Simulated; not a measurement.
# Run report: CH6Si, geometry relaxation

CH6Si, computed with RKS PBE0-D4/6-31G*.

The input holds or restrains some coordinates. It belongs to a series of runs on one base structure; here: pulled along the bonds that form and break, towards end B. Figures and captions count atoms from 1; the log counts them from 0 in places.

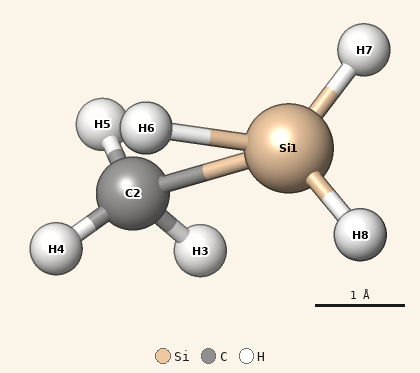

The starting structure (ball-and-stick view, seen at a tilt; atoms are numbered from 1 in the order of the input).

Summary:

```tsv
quantity	value
outcome	converged under the restraints of the input
total energy	−9004.9021 eV
mean-field energy	−9004.8169 eV
largest force (length of the vector) at the end, held atoms and coordinates included	0.247 eV/Å
hardware	1 thread of Arm Neoverse V1, 24 GiB of memory available, shared host
wall time	15 s
peak memory	0.1 GiB
```

The input:
```yaml
crystal:
  periodic: [false, false, false]
  atoms:
    - { symbol: Si, position_ang: [0.0, 0.0, 0.0] }
    - { symbol: C, position_ang: [1.1598, 0.0, 1.7145] }
    - { symbol: H, position_ang: [0.1602, -0.3092, 2.085] }
    - { symbol: H, position_ang: [1.9274, -0.7111, 2.085] }
    - { symbol: H, position_ang: [1.3918, 1.0203, 2.085] }
    - { symbol: H, position_ang: [1.6388, 0.0, 0.265] }
    - { symbol: H, position_ang: [-0.6877, 1.1914, -0.4862] }
    - { symbol: H, position_ang: [-0.6877, -1.1914, -0.4862] }
basis:
  gaussian: { orbitals: "6-31G*" }
hamiltonian:
  xc: pbe0
  dispersion: d4
relax:
  f_tol: 0.15
  max_steps: 25
  restrain:
    - { distance: [1, 5], at: 1.11, k: 30.0 }
    - { distance: [0, 1], at: 3.07, k: 30.0 }
    - { distance: [0, 5], at: 2.66, k: 30.0 }
```

Launched with:
```bash
dft run input.yaml --threads 1 --pin off --max-ram 2048MiB --backend cpu --events-out ev --progress --plain --runs-dir out
```

The program's output:
```
The last accepted step is kept in [file] (removed where the run ends without a failure and the disk answers)
Engine: dft, aarch64-unknown-linux-gnu
Functional definition: PBE0
  parameter a = 0.25
  parameter kappa = 0.804
  parameter beta = 0.06672455060314922
  exchange = (1 - a)*pbe_x(kappa = kappa, mu = beta*pi^2/3) + a*exact_x
  correlation = pbe_c(beta = beta)
541 factors; integrals over basis functions are off by at most 6.6e-4 eV
mean field evaluation 1: about -8999.4504 eV, gradient 3.5e1 eV
mean field evaluation 2: about -8996.2353 eV, gradient 4.6e1 eV
mean field evaluation 4: about -9002.5092 eV, gradient 1.8e0 eV
mean field evaluation 8: about -9002.5208 eV, gradient 9.8e-2 eV
mean field -9002.52083239 eV, -330.8365384625 hartree, gradient 1.4e-5 eV, S^2 0.000000; 0 other end points of the search recorded, 0 dependent functions left out
the calculation of the forces begins
reference -9002.52085578 eV, -330.8365393222 hartree; 13, 13 occupied and 33, 33 virtual orbitals, 541 factors
relax step   1: F+E_penalty+E_count = -9002.60410438 eV  Δ(F+E_penalty+E_count) = +0.000e0 eV  max|allowed force component| = 3.289e0 eV/Å  E_restraint = 32.60248092 eV  max|allowed force component, restraints' pulls added| = 4.313e1 eV/Å  Δτ_max = 0.0000 Å  (24 SCF iters, accepted)
  distance C 1 - H 5 = 1.5266 Å
  distance Si 0 - C 1 = 2.0699 Å
  distance Si 0 - H 5 = 1.6601 Å
these checks for a lower state are left out or cut short: starts, cluster_reference, orbital_swaps, neighbouring_geometries, increment
541 factors; integrals over basis functions are off by at most 6.8e-4 eV
mean field evaluation 16: about -9001.0656 eV, gradient 8.3e0 eV
mean field -9001.55946084 eV, -330.8012087096 hartree, gradient 2.0e-5 eV, S^2 0.000000; 0 other end points of the search recorded, 0 dependent functions left out
[... from here on the field's lines of each further geometry are left out, up to the last ...]
relax step   2: F+E_penalty+E_count = -9001.65566460 eV  Δ(F+E_penalty+E_count) = +9.484e-1 eV  max|allowed force component| = 4.714e0 eV/Å  E_restraint = 18.47882508 eV  max|allowed force component, restraints' pulls added| = 2.948e1 eV/Å  Δτ_max = 0.1949 Å  (31 SCF iters, accepted)
relax step   3: F+E_penalty+E_count = -9000.82498820 eV  Δ(F+E_penalty+E_count) = +8.307e-1 eV  max|allowed force component| = 4.235e0 eV/Å  E_restraint = 8.07966788 eV  max|allowed force component, restraints' pulls added| = 1.781e1 eV/Å  Δτ_max = 0.1949 Å  (35 SCF iters, accepted)
relax step   4: F+E_penalty+E_count = -9001.13740072 eV  Δ(F+E_penalty+E_count) = -3.124e-1 eV  max|allowed force component| = 3.457e0 eV/Å  E_restraint = 1.84070303 eV  max|allowed force component, restraints' pulls added| = 8.958e0 eV/Å  Δτ_max = 0.1948 Å  (29 SCF iters, accepted)
relax step   5: F+E_penalty+E_count = -9002.32413998 eV  Δ(F+E_penalty+E_count) = -1.187e0 eV  max|allowed force component| = 3.574e0 eV/Å  E_restraint = 0.11629126 eV  max|allowed force component, restraints' pulls added| = 4.567e0 eV/Å  Δτ_max = 0.1944 Å  (32 SCF iters, accepted)
relax step   6: F+E_penalty+E_count = -9003.60235741 eV  Δ(F+E_penalty+E_count) = -1.278e0 eV  max|allowed force component| = 2.726e0 eV/Å  E_restraint = 0.00730661 eV  max|allowed force component, restraints' pulls added| = 3.267e0 eV/Å  Δτ_max = 0.1950 Å  (30 SCF iters, accepted)
relax step   7: F+E_penalty+E_count = -9004.43975791 eV  Δ(F+E_penalty+E_count) = -8.374e-1 eV  max|allowed force component| = 1.291e0 eV/Å  E_restraint = 0.06766519 eV  max|allowed force component, restraints' pulls added| = 1.847e0 eV/Å  Δτ_max = 0.1949 Å  (25 SCF iters, accepted)
relax step   8: F+E_penalty+E_count = -9004.84844434 eV  Δ(F+E_penalty+E_count) = -4.087e-1 eV  max|allowed force component| = 5.417e-1 eV/Å  E_restraint = 0.02400882 eV  max|allowed force component, restraints' pulls added| = 1.274e0 eV/Å  Δτ_max = 0.1944 Å  (24 SCF iters, accepted)
relax step   9: F+E_penalty+E_count = -9004.89039443 eV  Δ(F+E_penalty+E_count) = -4.195e-2 eV  max|allowed force component| = 2.811e-1 eV/Å  E_restraint = 0.00080393 eV  max|allowed force component, restraints' pulls added| = 2.201e-1 eV/Å  Δτ_max = 0.1562 Å  (25 SCF iters, accepted)
the calculation of the forces begins
reference -9004.81693861 eV, -330.9209188096 hartree; 13, 13 occupied and 33, 33 virtual orbitals, 541 factors
relax step  10: F+E_penalty+E_count = -9004.90203245 eV  Δ(F+E_penalty+E_count) = -1.164e-2 eV  max|allowed force component| = 2.418e-1 eV/Å  E_restraint = 0.00072282 eV  max|allowed force component, restraints' pulls added| = 8.541e-2 eV/Å  Δτ_max = 0.0619 Å  (25 SCF iters, accepted)
  distance C 1 - H 5 = 1.1035 Å
  distance Si 0 - C 1 = 3.0676 Å
  distance Si 0 - H 5 = 2.6595 Å
541 factors; integrals over basis functions are off by at most 5.0e-4 eV
mean field evaluation 96: about -9004.8169 eV, gradient 2.2e-5 eV
```

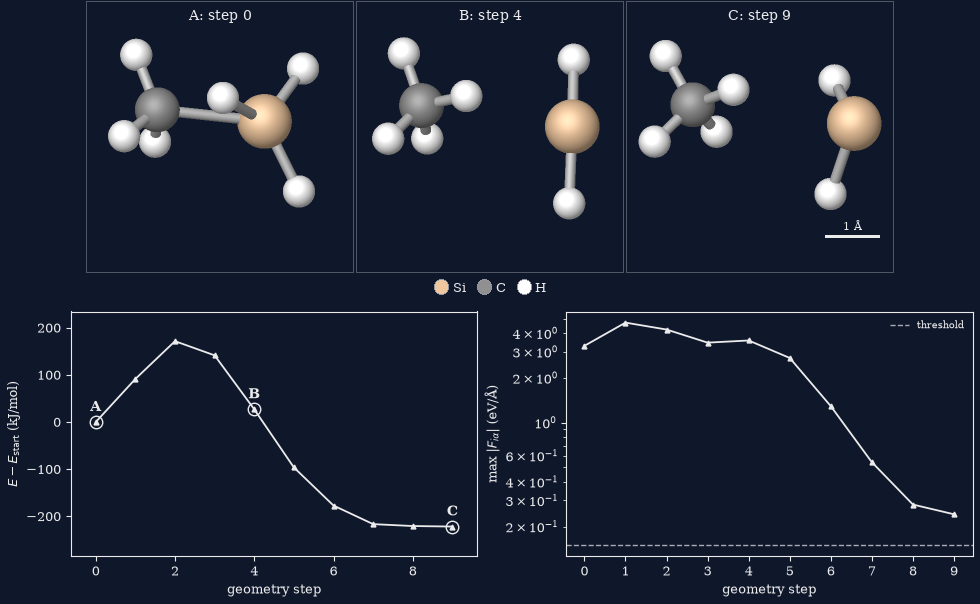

Frames of the restrained relaxation (ball-and-stick view, seen at a tilt) above the curves, on which the letters mark them (the first geometry is step 0 here and step 1 in the log).

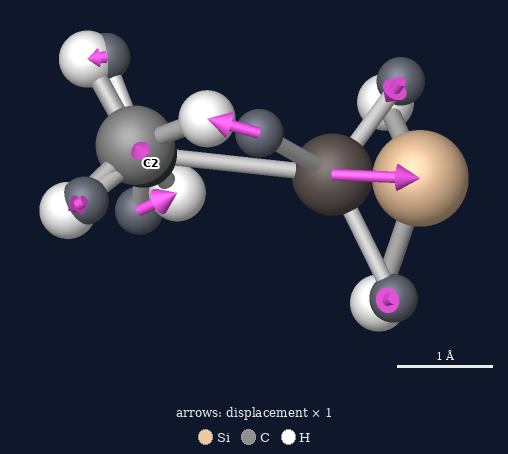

Start (faint) and end (solid) with the displacements as pink arrows, at true length (ball-and-stick view, seen at a tilt). The two geometries are laid on each other by the best rigid fit. After 9 geometry steps the energy has fallen by 221.7 kJ/mol. Largest force component: 3.3 eV/Å at the start, 0.24 eV/Å at the end. The atom that moves furthest after the best rigid fit is Si1 (0.94 Å). By element the largest moves are Si 0.94 Å, H 0.57 Å, C 0.23 Å. Among the contacts that change: Si1–H6 1.660 → 2.659 Å, Si1–C2 2.070 → 3.068 Å, C2–H6 1.527 → 1.104 Å, Si1–H7 1.459 → 1.526 Å. New bonds form: C2–H6 (1.53 → 1.10 Å). Bonds break: Si1–C2 (2.07 → 3.07 Å), Si1–H6 (1.66 → 2.66 Å). Among the angles that change: H7–Si1–H8 109.5° → 92.1°. (Atoms are counted from 1 in the order of the input.)

```
mean field -9004.81691804 eV, -330.9209180537 hartree, gradient 5.8e-6 eV, S^2 0.000000; 1 other end points of the search recorded, 0 dependent functions left out
the calculation of the forces begins
reference -9004.81693861 eV, -330.9209188096 hartree; 13, 13 occupied and 33, 33 virtual orbitals, 541 factors
Total energy: -9004.90205302 eV, -330.9240467067 hartree
Atom 0 at    -0.180158    -0.054059    -0.913286 Å, force     0.127465    -0.006949    -0.013614 eV/Å
Atom 1 at     1.400729     0.028915     1.714251 Å, force     0.047814     0.015669    -0.241784 eV/Å
Atom 2 at     0.328237    -0.188481     1.619510 Å, force     0.007338     0.003630     0.014289 eV/Å
Atom 3 at     1.866990    -0.785699     2.272125 Å, force    -0.002267    -0.002546     0.000692 eV/Å
Atom 4 at     1.518073     0.977374     2.241717 Å, force    -0.000781    -0.005430     0.000978 eV/Å
Atom 5 at     1.901629     0.105764     0.733976 Å, force    -0.101915    -0.010093     0.164421 eV/Å
Atom 6 at    -0.952751     1.057198    -0.207962 Å, force    -0.038809     0.001643     0.040629 eV/Å
Atom 7 at    -0.980150    -1.141013    -0.198230 Å, force    -0.038844     0.004077     0.034389 eV/Å
Dipole moment:     0.009010     0.007801     0.207726 e Å
```

Trajectory as extended XYZ (Å, eV, eV/Å), 10 frames, from step=1 to step=10:
```
8
Properties=species:S:1:pos:R:3:forces:R:3 step=1 energy=-9002.60410
Si    0.0000    0.0000    0.0000    3.2891   0.1532  -1.3738
C     1.1598    0.0000    1.7145   -2.6949   0.2317   2.5825
H     0.1602   -0.3092    2.0850    1.2515   0.0757   1.8206
H     1.9274   -0.7111    2.0850   -0.4277   0.1343  -1.1010
H     1.3918    1.0203    2.0850   -0.3582  -0.5263  -0.4062
H     1.6388    0.0000    0.2650   -1.3398  -0.0765  -2.4876
H    -0.6877    1.1914   -0.4862    0.1923   0.6660   0.4440
H    -0.6877   -1.1914   -0.4862    0.0878  -0.6579   0.5213
8
Properties=species:S:1:pos:R:3:forces:R:3 step=2 energy=-9001.65567
Si   -0.1540    0.0007   -0.1195    4.7136  -0.0255   0.6008
C     1.2158    0.0012    1.7554   -3.0964   0.4106  -0.0615
H     0.1759   -0.3071    2.0947    1.6565   0.2221   0.4761
H     1.9345   -0.7167    2.0835    0.5958  -0.6287  -0.1721
H     1.3935    1.0222    2.0861    0.0763  -0.0109  -0.0815
H     1.7310   -0.0005    0.3426   -2.5805  -0.0164  -0.5535
H    -0.6967    1.2083   -0.4906   -0.6384   2.3029  -0.1327
H    -0.6974   -1.2081   -0.4900   -0.7269  -2.2541  -0.0757
8
Properties=species:S:1:pos:R:3:forces:R:3 step=3 energy=-9000.82499
Si   -0.3029   -0.0002   -0.2451    4.2353  -0.1138   0.6480
C     1.2900    0.0046    1.7751   -3.0512   0.7852  -2.6507
H     0.1961   -0.3033    2.0872    1.9355   0.3360  -0.8652
H     1.9473   -0.7266    2.0881    1.5739  -1.5002   1.0544
H     1.3983    1.0251    2.0870    0.5116   0.3989   0.3406
H     1.7908   -0.0002    0.4601   -2.7687   0.0809   1.6691
H    -0.7078    1.2375   -0.4955   -1.1731   3.7472  -0.0909
H    -0.7092   -1.2371   -0.4947   -1.2633  -3.7341  -0.1052
8
Properties=species:S:1:pos:R:3:forces:R:3 step=4 energy=-9001.13740
Si   -0.4336   -0.0030   -0.3896    3.4567   0.0079  -0.5771
C     1.3655    0.0138    1.7645   -2.7520   0.3932  -3.3001
H     0.2266   -0.2966    2.0579    2.1319   0.3818  -1.4712
H     1.9729   -0.7492    2.1117    1.3718  -1.2543   1.7109
H     1.4098    1.0324    2.0943    0.7664   0.4005   0.6345
H     1.8239    0.0030    0.6116   -2.2256   0.2044   2.0351
H    -0.7297    1.2996   -0.4939   -1.3309   3.2443   0.5176
H    -0.7327   -1.3001   -0.4945   -1.4184  -3.3779   0.4504
8
Properties=species:S:1:pos:R:3:forces:R:3 step=5 energy=-9002.32414
Si   -0.4747   -0.0034   -0.5796    3.5740  -0.1094  -2.2521
C     1.3927    0.0167    1.7486   -1.7232  -0.3427  -0.3837
H     0.2878   -0.2863    2.0032    1.5521   0.2203  -1.2922
H     1.9979   -0.7726    2.1708    0.3231   0.1641   1.0685
H     1.4355    1.0392    2.1168    0.7174  -0.1039   0.4985
H     1.8205    0.0135    0.7217   -1.2165   0.1294  -0.1253
H    -0.7757    1.3883   -0.4577   -1.6068   0.8344   1.2669
H    -0.7814   -1.3955   -0.4616   -1.6201  -0.7923   1.2193
8
Properties=species:S:1:pos:R:3:forces:R:3 step=6 energy=-9003.60236
Si   -0.3948   -0.0056   -0.7575    2.7262  -0.0071  -2.2317
C     1.3877    0.0107    1.7608   -0.4161  -0.0827  -0.0333
H     0.3298   -0.2838    1.9561    0.4391  -0.0480  -0.8172
H     2.0058   -0.7616    2.2153    0.1377   0.2924   0.7669
H     1.4624    1.0315    2.1398    0.5130  -0.1855   0.3917
H     1.8119    0.0168    0.7473   -0.8883   0.0559  -0.4647
H    -0.8468    1.3949   -0.3970   -1.2446  -0.5413   1.2009
H    -0.8536   -1.4030   -0.4026   -1.2669   0.5163   1.1874
8
Properties=species:S:1:pos:R:3:forces:R:3 step=7 energy=-9004.43976
Si   -0.2716   -0.0063   -0.9086    0.5125  -0.0035  -0.3108
C     1.3806    0.0074    1.7564    0.6917   0.0591   0.0677
H     0.3432   -0.2886    1.9027   -0.2357  -0.1631  -0.5762
H     2.0044   -0.7418    2.2570   -0.0613   0.2943   0.4176
H     1.4829    1.0190    2.1598    0.2509  -0.1840   0.2058
H     1.8263    0.0192    0.7470   -0.7815   0.0144  -0.2525
H    -0.9274    1.3303   -0.3231   -0.1818  -1.2915   0.2282
H    -0.9358   -1.3392   -0.3290   -0.1948   1.2743   0.2202
8
Properties=species:S:1:pos:R:3:forces:R:3 step=8 energy=-9004.84844
Si   -0.2058   -0.0133   -0.9214   -0.0597   0.0003   0.1000
C     1.4131    0.0093    1.7310   -0.1413  -0.1758   0.1665
H     0.3413   -0.2867    1.7083    0.4877   0.1083  -0.0758
H     1.9628   -0.7202    2.3455   -0.1945   0.0999  -0.1888
H     1.4961    0.9972    2.1914   -0.0441  -0.0032  -0.0758
H     1.8882    0.0352    0.7369   -0.1814  -0.0122   0.1008
H    -0.9886    1.1609   -0.2589    0.0741  -0.5417  -0.0088
H    -1.0044   -1.1823   -0.2706    0.0591   0.5244  -0.0180
8
Properties=species:S:1:pos:R:3:forces:R:3 step=9 energy=-9004.89039
Si   -0.1562   -0.0429   -0.9251   -0.1532  -0.0113   0.2185
C     1.4043    0.0243    1.7145    0.0747   0.0080  -0.2811
H     0.3419   -0.2283    1.6082   -0.0406   0.0140   0.0315
H     1.8829   -0.7636    2.2989    0.0106  -0.0021   0.0205
H     1.4912    0.9908    2.2145   -0.0088  -0.0200   0.0064
H     1.9147    0.0827    0.7380   -0.0818   0.0037   0.1669
H    -0.9675    1.0231   -0.1885    0.1007   0.1740  -0.0746
H    -1.0086   -1.0861   -0.1983    0.0984  -0.1661  -0.0881
8
Properties=species:S:1:pos:R:3:forces:R:3 step=10 energy=-9004.90203
Si   -0.1802   -0.0541   -0.9133    0.1275  -0.0069  -0.0136
C     1.4007    0.0289    1.7143    0.0478   0.0157  -0.2418
H     0.3282   -0.1885    1.6195    0.0073   0.0036   0.0143
H     1.8670   -0.7857    2.2721   -0.0023  -0.0025   0.0007
H     1.5181    0.9774    2.2417   -0.0008  -0.0054   0.0010
H     1.9016    0.1058    0.7340   -0.1019  -0.0101   0.1644
H    -0.9528    1.0572   -0.2080   -0.0388   0.0016   0.0406
H    -0.9801   -1.1410   -0.1982   -0.0388   0.0041   0.0344
```
